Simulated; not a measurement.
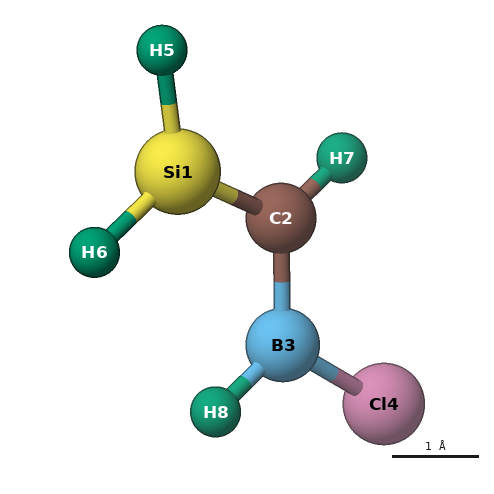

The view is orthographic, and the bar gives the scale. The geometry was computed by an optimisation with PBE-D4/def2-SVP. No frequency run is at hand to confirm it as a minimum.

Reconstruct the coordinates (Å) as seen: x to the right, y up, z towards the viewer, origin at the mean of the atomic positions.

```xyz
8
CH4BClSi
Si  -0.76   0.94   0.82
C    0.45   0.39  -0.30
B    0.47  -1.10  -0.61
Cl   1.66  -1.79  -1.74
H   -0.94   2.36   1.25
H   -1.74  -0.01   1.44
H    1.17   1.10  -0.75
H   -0.32  -1.88  -0.12
```

Timing: a run of the calculation behind this (8 atoms in its input) took 14 s (wall time) on 2 threads of Intel Xeon Platinum 8259CL. The host was shared, and the program was a development build.
